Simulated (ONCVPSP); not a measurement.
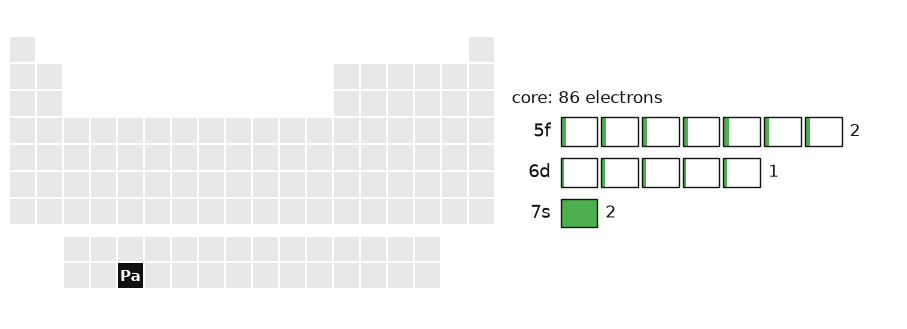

Fig. 1: Left, the place of protactinium in the periodic table; right, the valence shells of the reference configuration: a box for each of the 2l + 1 orbitals, shaded by the share of the shell that is filled, with the electron count at the right.

**Pseudopotential generation, with input and output: Pa**

System: protactinium (Pa, Z = 91), core [Rn], reference valence 5f2 6d1 7s2, valence charge 5.
Method: ONCV potential, PW91, non-relativistic, made with ONCVPSP 4.0.1.

Results in brief:

- outcome: generated, with a ghost state
- cutoffs needed: 43 Ha and 50 Ha (the cutoffs at which the residual kinetic energy of the hardest occupied pseudo-wave falls to 1 and 0.1 mHa per electron)
- ghost test: GHOST(-) flagged for s at -237.8 eV, p at -174.7 eV, p at -1.39 eV; GHOST(+) flagged for s at 11.3 eV, d at 32.4 eV
- configuration tests: 1 of 4 tests not solved
- largest excitation error among the tests solved: +634 meV (all-electron minus pseudo) for 5f2 6d0 7s0
- clearest signs, in the scattering phases, of states that the all-electron atom lacks: s near 0.4 Ha, p near 1.2 Ha
- range over which the phases arctan(r R′/R) at the test radius agree within 0.05 rad (a looser test near the poles than one of phase shifts): s: between about -1.2 and 0.4 Ha; d: up to about 2.0 Ha; f: up to about 4.8 Ha; p: not judged, the stored energies step over a narrow level
- hardware: 1 CPU thread, shared host
- wall time: 12 s

Remarks:

The potential has a bound ghost state, so it can't be used as it stands. An excitation error of 634 meV in its own tests makes this a poorly transferable potential. Warnings of the program, in the generation or the tests: wellstate: moderately localized bound state found for n= 7 l= 1; psatom: WARNING lschvkbb convergence error n,l,iter= 2 1 36.

Input:
```
# ATOM AND REFERENCE CONFIGURATION
# atsym  z   nc   nv     iexc    psfile
  Pa 91.00   15    3  -109134      upf
#
#   n    l    f
    1    0    2.00
    2    0    2.00
    2    1    6.00
    3    0    2.00
    3    1    6.00
    3    2   10.00
    4    0    2.00
    4    1    6.00
    4    2   10.00
    4    3   14.00
    5    0    2.00
    5    1    6.00
    5    2   10.00
    6    0    2.00
    6    1    6.00
    5    3    2.00
    6    2    1.00
    7    0    2.00
#
# PSEUDOPOTENTIAL AND OPTIMIZATION
# lmax
    3
#
#   l,   rc,      ep,       ncon, nbas, qcut
    0    4.00    0.00    5   10    1.50
    1    4.20    0.27    4    8    2.00
    2    2.75    0.00    3    7    3.80
    3    1.45    0.00    4    8    9.90
#
# LOCAL POTENTIAL
# lloc, lpopt,  rc(5),   dvloc0
    4    3    1.05    0.00
#
# VANDERBILT-KLEINMAN-BYLANDER PROJECTORs
# l, nproj, debl
    0    3    1.90
    1    2    2.40
    2    2    1.30
    3    2    1.60
#
# MODEL CORE CHARGE
# icmod, fcfact, rcfact
    0    0.00    0.00
#
# LOG DERIVATIVE ANALYSIS
# epsh1, epsh2, depsh
   -2.00    5.00    0.02
#
# OUTPUT GRID
# rlmax, drl
    6.00    0.01
#
# TEST CONFIGURATIONS
# ncnf
    4
# nvcnf
#   n    l    f
    3
    5    3    2.00
    6    2    1.00
    7    0    1.00
#
    3
    5    3    2.00
    6    2    1.00
    7    0    0.00
#
    3
    5    3    2.00
    6    2    0.00
    7    0    0.00
#
    4
    5    3    2.00
    6    2    1.00
    7    0    0.00
    7    1    2.00
#
```

The log's header says scalar-relativistic, as this program prints it for non-relativistic runs too.

Run as:
```bash
oncvpspnr.x < Pa.dat > Pa.out
```

Output (extracts):
```
ONCVPSP  (Optimized Norm-Conservinng Vanderbilt PSeudopotential)
scalar-relativistic version 4.0.1

#   n    l    f        energy (Ha)
    1    0    2.00    -3.6087413E+03
    2    0    2.00    -6.2420466E+02
    2    1    6.00    -6.0366683E+02
    3    0    2.00    -1.5654364E+02
    3    1    6.00    -1.4652448E+02
    3    2   10.00    -1.2779889E+02
    4    0    2.00    -3.9114747E+01
    4    1    6.00    -3.4514618E+01
    4    2   10.00    -2.5944606E+01
    4    3   14.00    -1.4099253E+01
    5    0    2.00    -8.4743993E+00
    5    1    6.00    -6.7163365E+00
    5    2   10.00    -3.6610146E+00
    6    0    2.00    -1.2836419E+00
    6    1    6.00    -7.9734918E-01
    5    3    2.00    -3.1277654E-01
    6    2    1.00    -1.3924947E-01
    7    0    2.00    -1.2624146E-01

Reference configufation results
  iterations    30
  all-electron total energy (Ha)   -2.50131563D+04

Begin loop to  construct optimized pseudo wave functions
and semi-local pseudopoentials for all angular momenta

   Wellstate for l =  0  n = 10
     eigenvalue =   1.7738
     asymptotic potential =   2.2738
     half-point radius =  6.9229

   Wellstate for l =  0  n = 12
     eigenvalue =   3.6738
     asymptotic potential =   4.1738
     half-point radius =  6.9356

Calculating optimized projector #   1

 for l=   0

    Fraction of norm inside rc  0.350571
    Optimizing pswf for qcut=   1.50 a_B^-1,  ecut=   1.13 Ha
    Residual kinetic energy error=  1.02D-03 Ha

    Energy error per electron        Cutoff
         Ha          eV             Ha
         0.01000     0.27211        0.61
         0.00100     0.02721        1.15
         0.00010     0.00272        3.76
         0.00001     0.00027       13.05

Calculating optimized projector #   2

 for l=   0

    Fraction of norm inside rc  0.221548
    Optimizing pswf for qcut=   1.50 a_B^-1,  ecut=   1.13 Ha
    Residual kinetic energy error=  3.93D-01 Ha

    Energy error per electron        Cutoff
         Ha          eV             Ha
         0.01000     0.27211        6.53
         0.00100     0.02721       19.51
         0.00010     0.00272       22.83
         0.00001     0.00027       25.41

Calculating optimized projector #   3

 for l=   0

    Fraction of norm inside rc  0.148800
    Optimizing pswf for qcut=   1.50 a_B^-1,  ecut=   1.13 Ha
    Residual kinetic energy error=  8.88D-01 Ha

    Energy error per electron        Cutoff
         Ha          eV             Ha
         0.01000     0.27211        9.43
         0.00100     0.02721       25.90
         0.00010     0.00272       29.62
         0.00001     0.00027       32.26

WARNING wellstate: moderately localized bound state found for n= 7 l=  1
WARNING scattering state with energy  0.05000000
WARNING will be used for the first projector

   Wellstate for l =  1  n =  8
     eigenvalue =   0.0500
     asymptotic potential =   0.5500
     half-point radius = 23.9365

   Wellstate for l =  1  n = 11
     eigenvalue =   2.4500
     asymptotic potential =   2.9500
     half-point radius =  7.4576

Calculating optimized projector #   1

 for l=   1

    Fraction of norm inside rc  0.102249
    Optimizing pswf for qcut=   2.00 a_B^-1,  ecut=   2.00 Ha
    Residual kinetic energy error=  9.87D-06 Ha

    Energy error per electron        Cutoff
         Ha          eV             Ha
         0.01000     0.27211        0.33
         0.00100     0.02721        1.03
         0.00010     0.00272        1.51
         0.00001     0.00027        2.00

Calculating optimized projector #   2

 for l=   1

    Fraction of norm inside rc  0.189320
    Optimizing pswf for qcut=   2.00 a_B^-1,  ecut=   2.00 Ha
    Residual kinetic energy error=  2.45D-01 Ha

    Energy error per electron        Cutoff
         Ha          eV             Ha
         0.01000     0.27211        9.00
         0.00100     0.02721       14.68
         0.00010     0.00272       17.34
         0.00001     0.00027       22.77

   Wellstate for l =  2  n =  8
     eigenvalue =   1.1608
     asymptotic potential =   1.6608
     half-point radius =  5.7797

Calculating optimized projector #   1

 for l=   2

    Fraction of norm inside rc  0.488395
    Optimizing pswf for qcut=   3.80 a_B^-1,  ecut=   7.23 Ha
    Residual kinetic energy error=  2.06D-06 Ha

    Energy error per electron        Cutoff
         Ha          eV             Ha
         0.01000     0.27211        3.41
         0.00100     0.02721        4.67
         0.00010     0.00272        5.64
         0.00001     0.00027        6.88

Calculating optimized projector #   2

 for l=   2

    Fraction of norm inside rc  0.136298
    Optimizing pswf for qcut=   3.80 a_B^-1,  ecut=   7.23 Ha
    Residual kinetic energy error=  4.00D-05 Ha

    Energy error per electron        Cutoff
         Ha          eV             Ha
         0.01000     0.27211        4.15
         0.00100     0.02721        5.38
         0.00010     0.00272        7.02
         0.00001     0.00027       17.98

   Wellstate for l =  3  n =  6
     eigenvalue =   1.2872
     asymptotic potential =   1.7872
     half-point radius =  2.9431

Calculating optimized projector #   1

 for l=   3

    Fraction of norm inside rc  0.632931
    Optimizing pswf for qcut=   9.90 a_B^-1,  ecut=  48.97 Ha
    Residual kinetic energy error=  1.26D-04 Ha

    Energy error per electron        Cutoff
         Ha          eV             Ha
         0.01000     0.27211       36.77
         0.00100     0.02721       43.38
         0.00010     0.00272       50.03
         0.00001     0.00027      124.14

Calculating optimized projector #   2

 for l=   3

    Fraction of norm inside rc  0.148909
    Optimizing pswf for qcut=   9.90 a_B^-1,  ecut=  48.97 Ha
    Residual kinetic energy error=  1.57D-04 Ha

    Energy error per electron        Cutoff
         Ha          eV             Ha
         0.01000     0.27211       36.44
         0.00100     0.02721       43.94
         0.00010     0.00272       50.55
         0.00001     0.00027       93.16

Construct Vanderbilt / Kleinmman-Bylander projectors

B matrix Hermiticity error, ll=   0
   1   2    6.5006E-08
   1   3   -2.4645E-07
   2   3   -3.1239E-07

  Orthonormal projector coefficients  1.4121E+01  2.4682E+00  5.6407E-01

B matrix Hermiticity error, ll=   1
   1   2   -1.5828E-08

  Orthonormal projector coefficients  7.1480E+00  6.2243E-01

B matrix Hermiticity error, ll=   2
   1   2   -1.4172E-08

  Orthonormal projector coefficients  6.0127E+00  3.9664E-01

B matrix Hermiticity error, ll=   3
   1   2   -1.8211E-08

  Orthonormal projector coefficients -5.6737E+00 -1.7846E+00

Pseudoatom total energy   -4.640766

Diagnostic tests using Vanderbilt-Kleinman-Bylander pseudopotentials
  1 or more projectors used as specified by nproj input data

   l    rcore       rmatch      e in        delta e   norm test  slope test

   0   4.0139420   4.1358140  -0.1262415   0.0000000   1.0000000   1.0000004
   0   4.0139420   4.1358140   1.7737585  -0.0000001   1.0000002   1.0000002
   0   4.0139420   4.1358140   3.6737585   0.0000001   0.9999997   0.9999997

   1   4.2107062   4.3385524   0.0500000  -0.0000000   1.0000000   1.0000000
   1   4.2107062   4.3385524   2.4500000  -0.0000006   0.9999992   0.9999992

   2   2.7535839   2.8371887  -0.1392495   0.0000051   1.0000077   1.0000667
   2   2.7535839   2.8371887   1.1607505   0.0000145   0.9998581   0.9998581

   3   1.4518253   1.4959059  -0.3127765  -0.0000000   1.0000000   1.0000000
   3   1.4518253   1.4959059   1.2872235   0.0000001   1.0000000   1.0000000

 Testing for bound ghosts
   n   l    E NL Schr. Eq   E Basis Diag.   E Cutoff

       0                       -8.739638     34.54  WARNING - GHOST(-)
   1   0       -0.126241       -0.125748     34.54

       1                       -6.418328     16.98  WARNING - GHOST(-)
       1                       -0.051056     16.98  WARNING - GHOST(-)

   3   2       -0.139244       -0.137687     33.97

   4   3       -0.312777       -0.309353    184.28

 Testing for highly-localized positive-energy ghosts
       l    <radius>/rc     E Basis Diag.   E Cutoff

       0        0.334862        0.415757     34.54  WARNING - GHOST(+)

       2        0.252978        1.190884     33.97  WARNING - GHOST(+)

Test configuration 0

   n   l     f        eae           eps        diff
   1   0  2.0000-3608.74126596
   2   0  2.0000 -624.20465577
   2   1  6.0000 -603.66683411
   3   0  2.0000 -156.54364418
   3   1  6.0000 -146.52447700
   3   2 10.0000 -127.79888616
   4   0  2.0000  -39.11474702
   4   1  6.0000  -34.51461774
   4   2 10.0000  -25.94460558
   4   3 14.0000  -14.09925348
   5   0  2.0000   -8.47439926
   5   1  6.0000   -6.71633651
   5   2 10.0000   -3.66101459
   6   0  2.0000   -1.28364188
   6   1  6.0000   -0.79734918
   5   3  2.0000   -0.31277654   -0.31277655   -6.42D-09
   6   2  1.0000   -0.13924947   -0.13924441    5.06D-06
   7   0  2.0000   -0.12624146   -0.12624146    0.00D+00

    Total energies and differences
      AE_ref= -2.50131563D+04  AE_tst= -2.50131563D+04  dif=  0.00D+00
      PS_ref= -4.64076628D+00  PS_tst= -4.64076628D+00  dif= -8.88D-16
      PSP excitation error=  8.88D-16

Test configuration 1

   n   l     f        eae           eps        diff
   1   0  2.0000-3608.94501633
   2   0  2.0000 -624.40798864
   2   1  6.0000 -603.87019438
   3   0  2.0000 -156.74693288
   3   1  6.0000 -146.72776913
   3   2 10.0000 -128.00216582
   4   0  2.0000  -39.31801511
   4   1  6.0000  -34.71788485
   4   2 10.0000  -26.14786721
   4   3 14.0000  -14.30251135
   5   0  2.0000   -8.67742026
   5   1  6.0000   -6.91932441
   5   2 10.0000   -3.86388788
   6   0  2.0000   -1.48579997
   6   1  6.0000   -0.99895692
   5   3  2.0000   -0.51496757   -0.51380282    1.16D-03
   6   2  1.0000   -0.32976867   -0.32949860    2.70D-04
   7   0  1.0000   -0.28659715   -0.28657507    2.21D-05

    Total energies and differences
      AE_ref= -2.50131563D+04  AE_tst= -2.50129512D+04  dif=  2.05D-01
      PS_ref= -4.64076628D+00  PS_tst= -4.43548710D+00  dif=  2.05D-01
      PSP excitation error= -1.78D-04

Test configuration 2

   n   l     f        eae           eps        diff
   1   0  2.0000-3609.18275655
   2   0  2.0000 -624.64509685
   2   1  6.0000 -604.10734937
   3   0  2.0000 -156.98388943
   3   1  6.0000 -146.96473433
   3   2 10.0000 -128.23912867
   4   0  2.0000  -39.55490004
   4   1  6.0000  -34.95476816
   4   2 10.0000  -26.38474339
   4   3 14.0000  -14.53937723
   5   0  2.0000   -8.91379185
   5   1  6.0000   -7.15563649
   5   2 10.0000   -4.10000368
   6   0  2.0000   -1.71986832
   6   1  6.0000   -1.23120687
   5   3  2.0000   -0.74947855   -0.74464423    4.83D-03
   6   2  1.0000   -0.54628563   -0.53865742    7.63D-03

    Total energies and differences
      AE_ref= -2.50131563D+04  AE_tst= -2.50125773D+04  dif=  5.79D-01
      PS_ref= -4.64076628D+00  PS_tst= -4.06719817D+00  dif=  5.74D-01
      PSP excitation error=  5.50D-03

Test configuration 3

   n   l     f        eae           eps        diff
   1   0  2.0000-3609.54795306
   2   0  2.0000 -625.01158270
   2   1  6.0000 -604.47389990
   3   0  2.0000 -157.34876035
   3   1  6.0000 -147.32967231
   3   2 10.0000 -128.60443395
   4   0  2.0000  -39.91894392
   4   1  6.0000  -35.31881426
   4   2 10.0000  -26.74882986
   4   3 14.0000  -14.90338921
   5   0  2.0000   -9.27577998
   5   1  6.0000   -7.51753586
   5   2 10.0000   -4.46169540
   6   0  2.0000   -2.06928226
   6   1  6.0000   -1.57185920
   5   3  2.0000   -1.10458574   -1.11643960   -1.19D-02

    Total energies and differences
      AE_ref= -2.50131563D+04  AE_tst= -2.50118808D+04  dif=  1.28D+00
      PS_ref= -4.64076628D+00  PS_tst= -3.38851314D+00  dif=  1.25D+00
      PSP excitation error=  2.33D-02

Test configuration 4

psatom: WARNING lschvkbb convergence error n,l,iter=   2   1  36
ea(ii),et,emin,emax -1.736519E-01 -1.910171E-01 -1.910171E-01 -1.910171E-01
run_config: WARNING for fully non-local PS atom, stg. 2
 WARNING no output for configuration 5
```

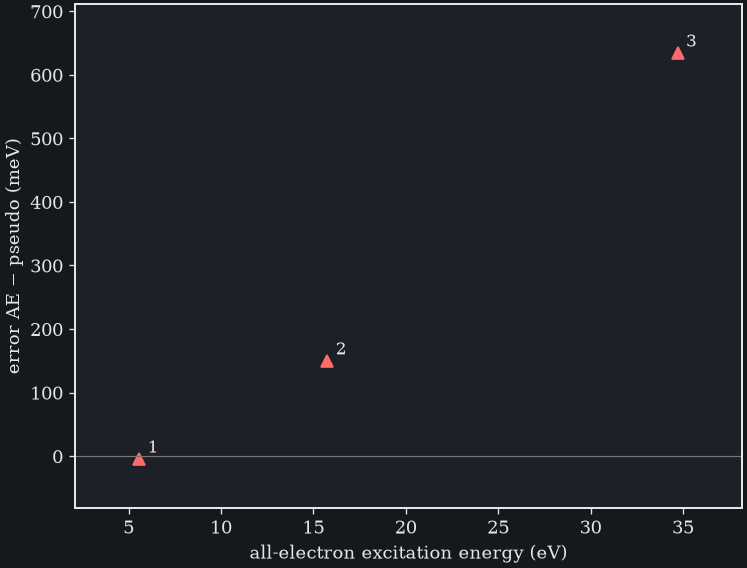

Fig. 2: Errors, all-electron minus pseudo, of the energies of valence configurations relative to the unpolarised reference 5f2 6d1 7s2. Points: 1 = 5f2 6d1 7s1; 2 = 5f2 6d1 7s0; 3 = 5f2 6d0 7s0. Not all tests gave a result: 1 of 4 tests not solved.

- Worst configuration: 5f2 6d0 7s0 (charge +3): the error is +634 meV on an all-electron energy of +34.71 eV relative to the reference, or 1.8 %.
- Configurations within 10 meV and within 50 meV: 1 and 1 of 3.
- Errors in meV: 5f2 6d1 7s1: -4.8; 5f2 6d1 7s0: +150; 5f2 6d0 7s0: +634. The potential isn't sound: its ghost test gives GHOST(-) flagged for s at -237.8 eV, p at -174.7 eV, p at -1.39 eV; GHOST(+) flagged for s at 11.3 eV, d at 32.4 eV.

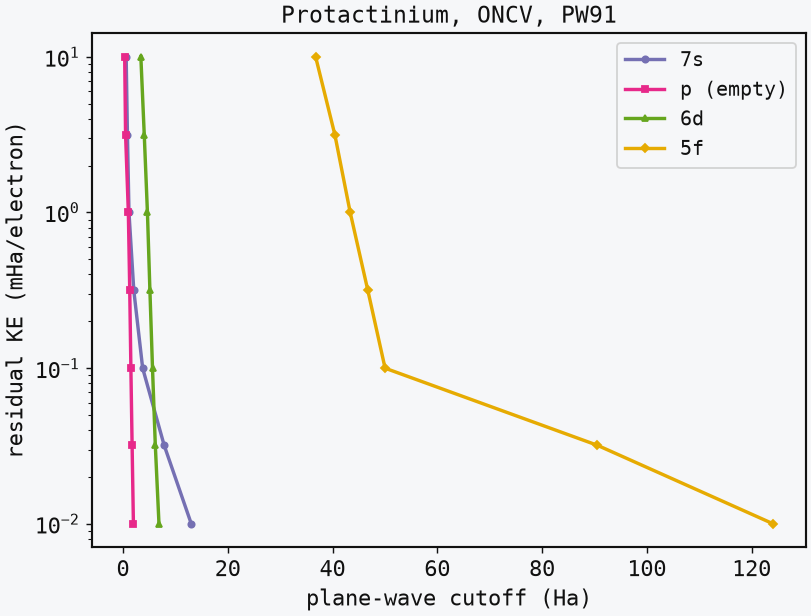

Fig. 3: Residual kinetic energy of the pseudo-waves (the first of each channel, and further valence shells) beyond the plane-wave cutoff, as the generator prints it.

- Hardest wave at 1 mHa per electron: 5f, with rc = 1.45 bohr and qcut = 9.9 1/bohr. The optimisation minimises, but can't always remove, the kinetic energy above qcut²/2 = 49.0 Ha, and a larger rc would as a rule soften the wave at some cost in transferability.
- Cutoffs for the occupied states: 43 Ha for 1 mHa and 50 Ha for 0.1 mHa per electron. The first is set by 5f.
- Cutoffs for 1 mHa per electron: 5f: 43 Ha; 6d: 4.7 Ha; 7s: 1.1 Ha; p (empty): 1.0 Ha.

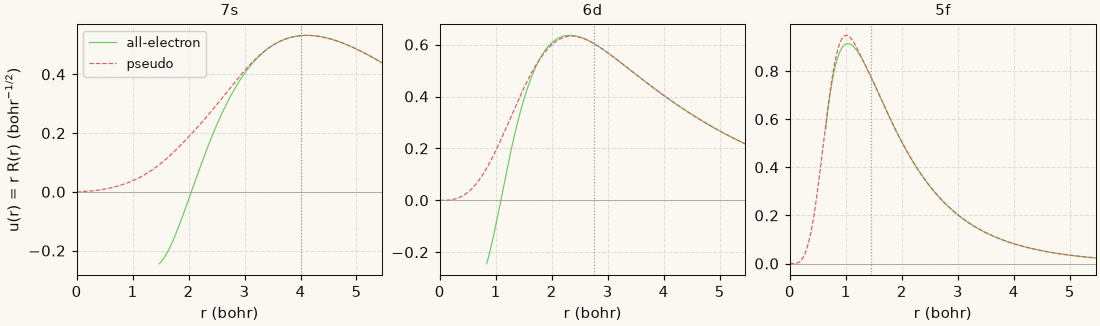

Fig. 4: All-electron valence functions (solid) with their pseudo partners (dashed). Dotted lines mark the matching radii. The innermost oscillations of some all-electron curves aren't drawn. Pseudo-waves: 7s has no node; 6d has no node; 5f has no node.
